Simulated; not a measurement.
# ZnGaSi: a response run at many settings, part 2 of 4

Aim: for ZnGaSi, relax the cell, tighten the relaxation for response calculations and test how the response depends on the settings, sound and unsound.

DFT PBEsol, scalar-relativistic, plane waves, PAW. The cell was made up by rule, so the compound may not exist in this form.

**4. Full relaxation**

File input.yaml:

```yaml
crystal:
  lattice:
    - [4.1716892482, 0.0, 0.0]
    - [-2.0858446241, 3.6127888656, 0.0]
    - [0.0, 0.0, 3.3928314804]
  atoms:
    - { symbol: Zn, position: [0.0, 0.0, 0.0] }
    - { symbol: Ga, position: [0.3333333333, 0.6666666667, 0.5] }
    - { symbol: Si, position: [0.6666666667, 0.3333333333, 0.5] }
basis:
  ecutwfc: 420
kpoints:
  mp_grid: { grid: [12, 12, 12] }
hamiltonian:
  xc: pbesol
scf:
  occupations: { method: gaussian, width: 0.1 }
output:
  forces: true
  stress: true
  eigenvalues: true
  write_density: true
  write_potential: true
  elf: true
  volumetric_format: npy
relax:
  adjacent_minimum: "off"
  f_tol: 0.005
  max_steps: 80
  cell: { stress_tol: 0.05 }
```

Run with:

```
$ dft run input.yaml --threads 1 --pin off --max-ram 2560MiB --backend cpu --events-out ev --progress --plain --runs-dir out
```

Output:

```text
Warning: RAYON_NUM_THREADS=1 ignored (pool sized by the plan → 1); use --threads N
Engine: dft, x86_64-unknown-linux-gnu
Pseudopotentials: kind: paw
Pseudopotential: Zn, paw, valence charge 12, recommended cutoff 420 eV (normal), Zn.paw
Pseudopotential: Ga, paw, valence charge 13, recommended cutoff 420 eV (normal), Ga.paw
Pseudopotential: Si, paw, valence charge 4, recommended cutoff 420 eV (normal), Si.paw
Functional definition: PBEsol
  exchange = pbesol_x
  correlation = pbesol_c
Crystal: 3 atoms, lattice volume = 51.135 Å³
Basis set: ecut = 420 eV, 977 PW (Γ), exchange–correlation on 60×60×48 points (8 copies of the dense FFT grid, shifted against one another)
Bands: 19, of which v1, the nominal top of the filled ones, is band 15 counted from 1 (14 counted from 0)
Symmetry: 12 space group operations
Space group: P-6m2 (ITA 187), of the structure as read, at distance tolerance 3.7e-5 Å
k-points: 133 of 1728 (time reversal used)
Non-local potential: Zn, projectors of the file, l = 0: 2, l = 1: 2, l = 2: 3, l = 3: 1
Non-local potential: Ga, projectors of the file, l = 0: 2, l = 1: 2, l = 2: 3, l = 3: 1
Non-local potential: Si, projectors of the file, l = 0: 2, l = 1: 2, l = 2: 2
PAW form: soft (Blöchl's): semilocal exchange-correlation on the pseudo side does not see the compensation charge
PAW frozen core: Zn, regenerated for the run's functional, and the local potential with it (the file was generated under x = pbe(κ = 0.804, μ = 0.2195149727645171), c = pbe(β = 0.06672455060314922))
PAW frozen core: Ga, regenerated for the run's functional, and the local potential with it (the file was generated under x = pbe(κ = 0.804, μ = 0.2195149727645171), c = pbe(β = 0.06672455060314922))
PAW frozen core: Si, regenerated for the run's functional, and the local potential with it (the file was generated under x = pbe(κ = 0.804, μ = 0.2195149727645171), c = pbe(β = 0.06672455060314922))
PAW one-centre angular grid: Zn, 590 points (default); XC on 64 Gauss nodes
PAW one-centre angular grid: Ga, 590 points (default); XC on 64 Gauss nodes
PAW one-centre angular grid: Si, 110 points (default); XC on 64 Gauss nodes
Initial density: superposition of atomic densities (neutral atoms: chi_scale 0, normalization atom), corrected by the library's trained network
Initial wavefunctions: pseudopotential atomic-orbital guess
Functional: x = pbesol(κ = 0.804, μ = 0.12345679012345678), c = pbesol(β = 0.046)
SCF iter   1: F=—  HF=-7644.584029 eV  |F-HF|=—  |Δ(HF+E_count)|=         —  Δρ=3.58e-3  dr2=8.55e-3  ethr=1.77e-3  ⟨swp⟩=5.2  Hψ=12824  notcnv=0
preconditioner: auto → none  [metal: Δε(μ)=0.017 eV  Ē_g=12.688 eV  σ=0.100 eV  W_gap=0.10  n_scr=8 (ndim 8)  ℏωp=28.0 eV  f_vac=0.000  D(μ)=1.67/eV (n_scr^D=8)  sad-step TF]
SCF iter   2: F=—  HF=-7644.581183 eV  |F-HF|=—  |Δ(HF+E_count)|=   2.85e-3  Δρ=1.92e-3  dr2=3.30e-3  ethr=2.95e-5  ⟨swp⟩=2.3  Hψ=4529  notcnv=0
SCF iter   3: F=—  HF=-7644.581292 eV  |F-HF|=—  |Δ(HF+E_count)|=   1.09e-4  Δρ=2.47e-3  dr2=2.59e-3  ethr=1.14e-5  ⟨swp⟩=2.0  Hψ=4414  notcnv=0
SCF iter   4: F=—  HF=-7644.580194 eV  |F-HF|=—  |Δ(HF+E_count)|=   1.10e-3  Δρ=2.74e-4  dr2=1.86e-5  ethr=8.93e-6  ⟨swp⟩=2.0  Hψ=3587  notcnv=0
SCF iter   5: F=—  HF=-7644.580190 eV  |F-HF|=—  |Δ(HF+E_count)|=   4.13e-6  Δρ=2.15e-4  dr2=1.72e-5  ethr=6.43e-8  ⟨swp⟩=2.1  Hψ=5225  notcnv=0
SCF iter   6: F=—  HF=-7644.580176 eV  |F-HF|=—  |Δ(HF+E_count)|=   1.37e-5  Δρ=5.02e-5  dr2=7.33e-7  ethr=5.92e-8  ⟨swp⟩=2.0  Hψ=4349  notcnv=0
SCF iter   7: F=-7644.580176 eV  HF=-7644.580176 eV  |F-HF|=6.93e-8  |Δ(HF+E_count)|=   5.22e-8  Δρ=1.93e-5  dr2=8.39e-8  ethr=3.45e-10  ⟨swp⟩=7.6  Hψ=18117  notcnv=0
SCF 1 converged in 7 iterations: F = -7644.580176 eV  dr2 = 8.39e-8
relax step   1: F+E_penalty+E_count = -7644.58017579 eV  Δ(F+E_penalty+E_count) = +0.000e0 eV  max|allowed force component| = 1.041e-16 eV/Å  Δτ_max = 0.0000 Å  P = +0.549 GPa  Ω = 51.135 Å³  (7 SCF iters, dr2 threshold 1.00e-7 eV, accepted)
Crystal: 3 atoms, lattice volume = 50.346 Å³
Basis set: ecut = 420 eV, 953 PW (Γ), exchange–correlation on 60×60×48 points (8 copies of the dense FFT grid, shifted against one another)
Initial density: handed on by an earlier stage of this run
Initial wavefunctions: those handed on with the density
iter 1 solved again at ethr=2.07e-6 eV; its pass at ethr=3.10e-3 eV (dr2=5.99e-4 eV) is discarded
SCF iter   1: F=—  HF=-7644.609988 eV  |F-HF|=—  |Δ(HF+E_count)|=         —  Δρ=1.24e-3  dr2=6.00e-4  ethr=2.07e-6  ⟨swp⟩=2.0  Hψ=17766  notcnv=0
preconditioner: auto → none  [metal: Δε(μ)=0.015 eV  Ē_g=12.733 eV  σ=0.100 eV  W_gap=0.08  n_scr=8 (ndim 8)  ℏωp=28.2 eV  f_vac=0.000  D(μ)=1.63/eV (n_scr^D=8)]
SCF iter   2: F=—  HF=-7644.609895 eV  |F-HF|=—  |Δ(HF+E_count)|=   9.25e-5  Δρ=5.88e-4  dr2=1.03e-4  ethr=2.07e-6  ⟨swp⟩=2.9  Hψ=5020  notcnv=0
SCF iter   3: F=—  HF=-7644.609880 eV  |F-HF|=—  |Δ(HF+E_count)|=   1.56e-5  Δρ=3.21e-4  dr2=4.00e-5  ethr=3.55e-7  ⟨swp⟩=2.1  Hψ=4400  notcnv=0
SCF iter   4: F=—  HF=-7644.609869 eV  |F-HF|=—  |Δ(HF+E_count)|=   1.03e-5  Δρ=8.64e-5  dr2=2.38e-6  ethr=1.38e-7  ⟨swp⟩=2.0  Hψ=3664  notcnv=0
SCF iter   5: F=-7644.609869 eV  HF=-7644.609869 eV  |F-HF|=1.50e-8  |Δ(HF+E_count)|=   3.14e-7  Δρ=2.52e-5  dr2=1.46e-7  ethr=1.03e-9  ⟨swp⟩=8.8  Hψ=22377  notcnv=0
SCF 2 converged in 5 iterations: F = -7644.609869 eV  dr2 = 1.46e-7
relax step   2: F+E_penalty+E_count = -7644.60986898 eV  Δ(F+E_penalty+E_count) = -2.969e-2 eV  max|allowed force component| = 4.163e-17 eV/Å  Δτ_max = 0.0000 Å  P = +0.956 GPa  Ω = 50.346 Å³  energy of the carried Pulay correction = +3.062e-4 eV  (5 SCF iters, dr2 threshold 3.00e-7 eV, accepted)
Crystal: 3 atoms, lattice volume = 49.552 Å³
iter 1 solved again at ethr=1.13e-5 eV; its pass at ethr=3.10e-3 eV (dr2=3.28e-3 eV) is discarded
SCF iter   1: F=—  HF=-7644.693850 eV  |F-HF|=—  |Δ(HF+E_count)|=         —  Δρ=2.73e-3  dr2=3.31e-3  ethr=1.13e-5  ⟨swp⟩=2.0  Hψ=20735  notcnv=0
preconditioner: auto → none  [metal: Δε(μ)=0.064 eV  Ē_g=12.772 eV  σ=0.100 eV  W_gap=0.33  n_scr=8 (ndim 8)  ℏωp=28.4 eV  f_vac=0.000  D(μ)=1.20/eV (n_scr^D=8)]
SCF iter   2: F=—  HF=-7644.693126 eV  |F-HF|=—  |Δ(HF+E_count)|=   7.24e-4  Δρ=1.28e-3  dr2=5.40e-4  ethr=1.13e-5  ⟨swp⟩=2.1  Hψ=4468  notcnv=0
SCF iter   3: F=—  HF=-7644.693128 eV  |F-HF|=—  |Δ(HF+E_count)|=   1.97e-6  Δρ=7.08e-4  dr2=2.29e-4  ethr=1.86e-6  ⟨swp⟩=2.1  Hψ=4562  notcnv=0
SCF iter   4: F=—  HF=-7644.693028 eV  |F-HF|=—  |Δ(HF+E_count)|=   9.95e-5  Δρ=1.62e-4  dr2=7.06e-6  ethr=7.89e-7  ⟨swp⟩=2.9  Hψ=5044  notcnv=0
SCF iter   5: F=—  HF=-7644.693027 eV  |F-HF|=—  |Δ(HF+E_count)|=   5.10e-7  Δρ=4.89e-5  dr2=8.48e-7  ethr=2.44e-8  ⟨swp⟩=2.0  Hψ=4501  notcnv=0
SCF iter   6: F=-7644.693027 eV  HF=-7644.693027 eV  |F-HF|=3.11e-9  |Δ(HF+E_count)|=   2.23e-7  Δρ=1.23e-5  dr2=3.84e-8  ethr=1.03e-9  ⟨swp⟩=13.1  Hψ=28181  notcnv=0
SCF 3 converged in 6 iterations: F = -7644.693027 eV  dr2 = 3.84e-8
  Residual-converged pass: ⟨swp⟩=1.0  Hψ=3065  notcnv=0  max |occ|·‖R‖ = 7.1e-9 eV (tolerance 1.0e-8 eV)  dr2=3.84e-8  dr2_onsite=3.29e-8  max |Δocc| = 4.9e-10
relax step   3: F+E_penalty+E_count = -7644.69302724 eV  Δ(F+E_penalty+E_count) = -8.316e-2 eV  max|allowed force component| = 2.313e-17 eV/Å  Δτ_max = 0.0000 Å  P = +0.536 GPa  Ω = 49.552 Å³  energy of the carried Pulay correction = +6.273e-4 eV  (6 SCF iters, dr2 threshold 3.00e-7 eV, accepted)
[... from here on, the SCF cycles and remarks between the steps are left out ...]
relax step   4: F+E_penalty+E_count = -7644.76550802 eV  Δ(F+E_penalty+E_count) = -7.248e-2 eV  max|allowed force component| = 4.212e-17 eV/Å  Δτ_max = 0.0000 Å  P = -0.350 GPa  Ω = 48.939 Å³  energy of the carried Pulay correction = +8.837e-4 eV  (6 SCF iters, dr2 threshold 3.00e-7 eV, accepted)
relax step   5: F+E_penalty+E_count = -7644.81638289 eV  Δ(F+E_penalty+E_count) = -5.087e-2 eV  max|allowed force component| = 1.550e-16 eV/Å  Δτ_max = 0.0000 Å  P = +1.124 GPa  Ω = 47.332 Å³  energy of the carried Pulay correction = +1.534e-3 eV  (6 SCF iters, dr2 threshold 3.00e-7 eV, accepted)
relax step   6: F+E_penalty+E_count = -7644.89031254 eV  Δ(F+E_penalty+E_count) = -7.393e-2 eV  max|allowed force component| = 1.411e-16 eV/Å  Δτ_max = 0.0000 Å  P = +1.089 GPa  Ω = 46.955 Å³  energy of the carried Pulay correction = +1.707e-3 eV  (6 SCF iters, dr2 threshold 3.00e-7 eV, accepted)
relax step   7: F+E_penalty+E_count = -7644.82639590 eV  Δ(F+E_penalty+E_count) = +6.392e-2 eV  max|allowed force component| = 1.180e-16 eV/Å  Δτ_max = 0.0000 Å  P = +2.691 GPa  Ω = 46.744 Å³  energy of the carried Pulay correction = +1.814e-3 eV  (6 SCF iters, dr2 threshold 3.00e-7 eV, rejected (line search))
relax step   8: F+E_penalty+E_count = -7644.89879116 eV  Δ(F+E_penalty+E_count) = -8.479e-3 eV  max|allowed force component| = 8.943e-17 eV/Å  Δτ_max = 0.0000 Å  P = -1.644 GPa  Ω = 48.592 Å³  energy of the carried Pulay correction = +1.064e-3 eV  (10 SCF iters, accepted)
relax step   9: F+E_penalty+E_count = -7644.90404815 eV  Δ(F+E_penalty+E_count) = -5.257e-3 eV  max|allowed force component| = 1.372e-16 eV/Å  Δτ_max = 0.0000 Å  P = +0.242 GPa  Ω = 47.534 Å³  energy of the carried Pulay correction = +1.485e-3 eV  (6 SCF iters, dr2 threshold 3.00e-7 eV, accepted)
relax step  10: F+E_penalty+E_count = -7644.90534438 eV  Δ(F+E_penalty+E_count) = -1.296e-3 eV  max|allowed force component| = 1.496e-16 eV/Å  Δτ_max = 0.0000 Å  P = +0.041 GPa  Ω = 47.589 Å³  energy of the carried Pulay correction = +1.460e-3 eV  (4 SCF iters, dr2 threshold 3.00e-7 eV, accepted)
relax step  11: F+E_penalty+E_count = -7644.90535710 eV  Δ(F+E_penalty+E_count) = -1.272e-5 eV  max|allowed force component| = 5.551e-17 eV/Å  Δτ_max = 0.0000 Å  P = -0.000 GPa  Ω = 47.619 Å³  energy of the carried Pulay correction = +1.449e-3 eV  (4 SCF iters, dr2 threshold 2.52e-8 eV, accepted)
relax step  12: F+E_penalty+E_count = -7644.91038958 eV  Δ(F+E_penalty+E_count) = -5.032e-3 eV  max|allowed force component| = 9.175e-17 eV/Å  Δτ_max = 0.0000 Å  P = +0.170 GPa  Ω = 47.619 Å³  stress off target by 2.75e-1 GPa  SCF on the basis re-selected at this cell (its energy is not comparable with the rows above)  (7 SCF iters)
relax step  13: F+E_penalty+E_count = -7644.91048021 eV  Δ(F+E_penalty+E_count) = -9.063e-5 eV  max|allowed force component| = 2.467e-17 eV/Å  Δτ_max = 0.0000 Å  P = -0.008 GPa  Ω = 47.742 Å³  energy of the carried Pulay correction = -4.663e-5 eV  (4 SCF iters, dr2 threshold 1.89e-7 eV, accepted)
iter 1 solved again at ethr=1.62e-7 eV; its pass at ethr=3.10e-3 eV (dr2=4.71e-5 eV) is discarded
SCF iter   1: F=—  HF=-7644.910536 eV  |F-HF|=—  |Δ(HF+E_count)|=         —  Δρ=1.01e-5  dr2=3.77e-8  ethr=1.62e-7  ⟨swp⟩=2.4  Hψ=18561  notcnv=0
preconditioner: auto → none  [metal: Δε(μ)=0.015 eV  Ē_g=13.003 eV  σ=0.100 eV  W_gap=0.08  n_scr=8 (ndim 8)  ℏωp=28.9 eV  f_vac=0.000  D(μ)=1.25/eV (n_scr^D=6)]
SCF iter   2: F=—  HF=-7644.910530 eV  |F-HF|=—  |Δ(HF+E_count)|=   5.61e-6  Δρ=7.51e-6  dr2=1.99e-8  ethr=1.30e-10  ⟨swp⟩=2.1  Hψ=4513  notcnv=0
SCF iter   3: F=—  HF=-7644.910530 eV  |F-HF|=—  |Δ(HF+E_count)|=   5.47e-9  Δρ=2.90e-6  dr2=2.15e-9  ethr=6.85e-11  ⟨swp⟩=2.0  Hψ=3676  notcnv=0
SCF iter   4: F=—  HF=-7644.910530 eV  |F-HF|=—  |Δ(HF+E_count)|=  5.00e-11  Δρ=1.03e-6  dr2=6.00e-10  ethr=7.40e-12  ⟨swp⟩=2.0  Hψ=3718  notcnv=0
SCF iter   5: F=-7644.910530 eV  HF=-7644.910530 eV  |F-HF|=5.46e-12  |Δ(HF+E_count)|=  9.91e-11  Δρ=3.32e-7  dr2=2.44e-11  ethr=1.00e-12  ⟨swp⟩=4.4  Hψ=12535  notcnv=0
SCF 14 converged in 5 iterations: F = -7644.910530 eV  dr2 = 2.44e-11
relax step  14: F+E_penalty+E_count = -7644.91052992 eV  Δ(F+E_penalty+E_count) = -4.971e-5 eV  max|allowed force component| = 2.467e-17 eV/Å  Δτ_max = 0.0000 Å  P = -0.008 GPa  Ω = 47.742 Å³  stress off target by 1.58e-2 GPa  SCF on the basis re-selected at this cell (its energy is not comparable with the rows above)  (5 SCF iters)
basis re-selected at this cell: Δ(F+E_penalty+E_count) = -4.971e-5 eV, ΔP = +0.000 GPa vs the last step (what re-selecting the basis moved, of the pressure what is left beyond the Pulay correction that the steps carried, after the strain that the cell walked since its last selection, with what the two solves' SCF thresholds leave and, on support functions, any second-order correction that the steps lacked; it is no measure of the basis error at this ecutwfc). This SCF's stress stands 1.58e-2 GPa from its target on what of the cell is left free (relax.cell.stress_tol is 5.00e-2 GPa) and its largest allowed force component is 2.47e-17 eV/Å (relax.f_tol is 5.00e-3 eV/Å): within both
SCF converged after 5 iterations
Free energy (F): -7644.910530 eV
Harris-Foulkes:  -7644.910530 eV  (|F-HF|=5.46e-12)
Internal energy: -7644.904264 eV  (E = F + TS)
E sigma→0 (E₀):  -7644.907397 eV
Entropy (-TS):   -0.006266 eV (-2.089 meV/atom)
Fermi energy:    10.489691 eV
--- Per-component energies (eV) ---
  E_band       = 38.184118
  E_kinetic    = 287.081586
  E_local      = -3665.596724  (includes V_loc(G=0)·N_el)
  E_nonlocal   = 1062.918383
  E_hartree    = 1657.206904
  E_xc         = -260.549231
  E_vxc        = -159.339772  (∫ρ·V_xc dr)
  E_paw        = -4233.989854  (= ΣΔE_a)
  E_vpaw       = -801.292878  (= ΣTr[D̂ρ^β])
  E_aug_tail   = -0.000479  (compensation charges beyond the density's cutoff)
  E_ewald      = -2493.666741
  E_core_change = 1.691893  (= ΣΔE_core)
  E_smearing   = -0.006266  (= −TS)
  E_closure    = 0.000000  (closes the sum)
  Σ components = -7644.910530   (vs F -7644.910530, Δ=0.00e0)
--- Forces (eV/Å), atoms counted from 1 ---
  atom   1  Zn     0.00000000     0.00000000     0.00000000
  atom   2  Ga     0.00000000     0.00000000     0.00000000
  atom   3  Si     0.00000000     0.00000000     0.00000000
  max |Σ_I F_I| component: 3.70e-17 eV/Å
--- Stress (GPa, compression-positive) ---
       -0.004293       0.000000       0.000000
        0.000000      -0.004293       0.000000
        0.000000       0.000000      -0.015794
  P = ⅓ Tr σ = -0.0081 GPa (-0.081 kbar)
--- Band table (eV; the first three rows and the last of 133) ---
  k-point 0: bands = ["-4.6975", "-4.3970", "-4.3970", "-4.2028", "-4.2028", "-1.7394", "2.4936", "2.9077", "2.9077", "3.4542", "3.4542", "6.1107", "7.9489", "7.9489", "8.9487", "8.9487", "9.2402", "18.6317", "20.7100"]
  k-point 1: bands = ["-4.6585", "-4.3937", "-4.3937", "-4.2226", "-4.2226", "-1.5854", "2.5662", "2.9297", "2.9297", "3.4012", "3.4012", "6.2501", "8.0720", "8.0720", "9.1438", "9.1438", "9.3550", "16.4146", "22.9590"]
  k-point 2: bands = ["-4.5532", "-4.3845", "-4.3845", "-4.2759", "-4.2759", "-1.1231", "2.7649", "2.9880", "2.9880", "3.2656", "3.2656", "6.6705", "8.4400", "8.4400", "9.7101", "9.7101", "9.7112", "13.5646", "20.6581"]
  k-point 132: bands = ["-4.4910", "-4.4909", "-4.3437", "-4.3376", "-4.1172", "2.5472", "2.6354", "3.1620", "3.1880", "3.5195", "5.8657", "6.5144", "7.0674", "7.4067", "7.6959", "9.8252", "14.7165", "15.5808", "16.5871"]
--- Relaxed structure (12 steps of the walk, 11 accepted, 2 SCFs on fresh bases) ---
  F+E_penalty+E_count = -7644.91052992 eV   max|allowed force component| = 2.467e-17 eV/Å   (the final SCF, on the basis selected at the relaxed cell)
  cell:  # Å, volume = 47.7415 Å³
    - [4.612114584676838, -1.731690000124961e-33, 0.0]
    - [-2.306057292338419, 3.994208395494857, 0.0]
    - [0.0, 0.0, 2.591585436065593]
  atoms:
    - { symbol: Zn, position: [-2.750028984725534e-34, -4.6793171968293724e-34, 0.0] }
    - { symbol: Ga, position: [0.3333333333333333, 0.6666666666666666, 0.49999999999999994] }
    - { symbol: Si, position: [0.6666666666666666, 0.3333333333333333, 0.49999999999999994] }
```

Wall time 6.9 min (1 thread of Intel Xeon Platinum 8375C at 2.90GHz (Ice Lake), shared host); peak memory 0.5 GiB.

Step by step:

| step | E - E(step 1) (eV/cell) | largest force component (eV/Å) | pressure (GPa) | volume (Å³) |
| --- | --- | --- | --- | --- |
| 1 | 0.0000 | 0.0000 | 0.55 | 51.13 |
| 2 | -0.0297 | 0.0000 | 0.96 | 50.35 |
| 3 | -0.1129 | 0.0000 | 0.54 | 49.55 |
| 4 | -0.1853 | 0.0000 | -0.35 | 48.94 |
| 5 | -0.2362 | 0.0000 | 1.12 | 47.33 |
| 6 | -0.3101 | 0.0000 | 1.09 | 46.95 |
| 7 | -0.2462 | 0.0000 | 2.69 | 46.74 |
| 8 | -0.3186 | 0.0000 | -1.64 | 48.59 |
| 9 | -0.3239 | 0.0000 | 0.24 | 47.53 |
| 10 | -0.3252 | 0.0000 | 0.04 | 47.59 |
| 11 | -0.3252 | 0.0000 | 0.00 | 47.62 |
| 12 | -0.3302 | 0.0000 | 0.17 | 47.62 |
| 13 | -0.3303 | 0.0000 | -0.01 | 47.74 |
| 14 | -0.3304 | 0.0000 | -0.01 | 47.74 |

Step 1 is the start. Steps 12, 14 each repeat the geometry before them on a plane-wave basis chosen anew, so the energy can jump there without any move. Step 7 was tried and not accepted.

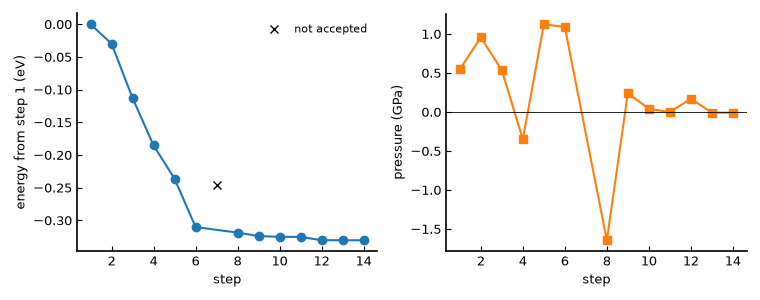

Energy and pressure along the relaxation.

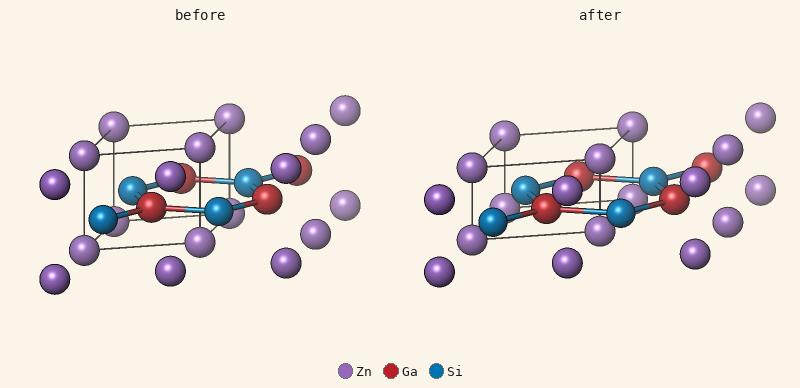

The structure before (left) and after (right) the relaxation, drawn at the same scale.

|  | before | after | change |
| --- | --- | --- | --- |
| a (Å) | 4.172 | 4.612 | +10.6 % |
| b (Å) | 4.172 | 4.612 | +10.6 % |
| c (Å) | 3.393 | 2.592 | -23.6 % |
| volume (Å³/atom) | 17.04 | 15.91 | -6.6 % |
| shortest distance (Å) | 2.409 | 2.592 | +7.6 % |
| space group (0.01 Å) | P-6m2 | P-6m2 | same |

Forces and stress were held to the start's 12 operations: a distortion of lower symmetry was not tested.

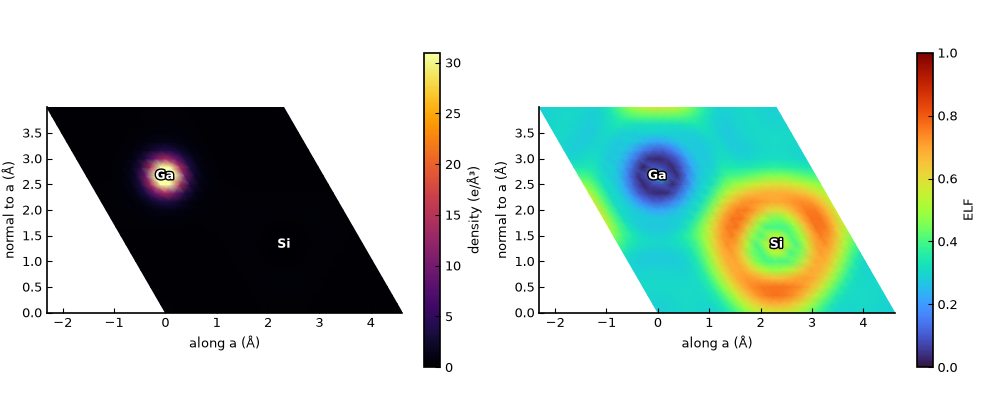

Density (left) and ELF (right) in a lattice plane of the grid's cell (edges 4.61 and 4.61 Å, at 0.500 of the third edge), which holds Ga and Si. Only atoms in the plane are labelled; the density scale stops at 30.97 e/Å³. Both are smooth fields of the valence electrons: close to the nuclei they are not physical.

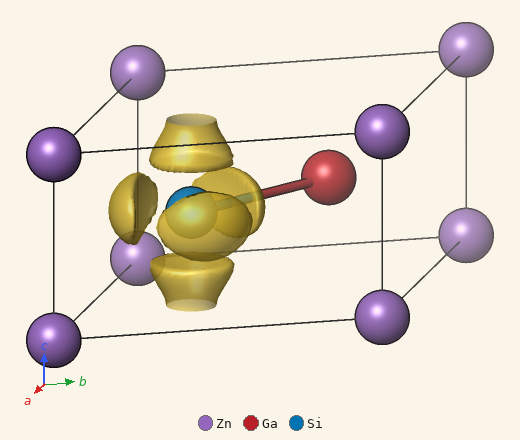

Surface of ELF = 0.71, drawn in one cell.

Maxima of ELF outside the ion cores: 0.82 on the Si–Si line, 0.9 Å from Si; 0.77 on the Si–Ga line, 1.0 Å from Si; 0.77 in the shell around Si, 0.8 Å from Si.

The cell was built by a swap of Sr by Zn in SrGaSi; it need not be the stable form of this composition.

(Part 2 of 4 ends here.)
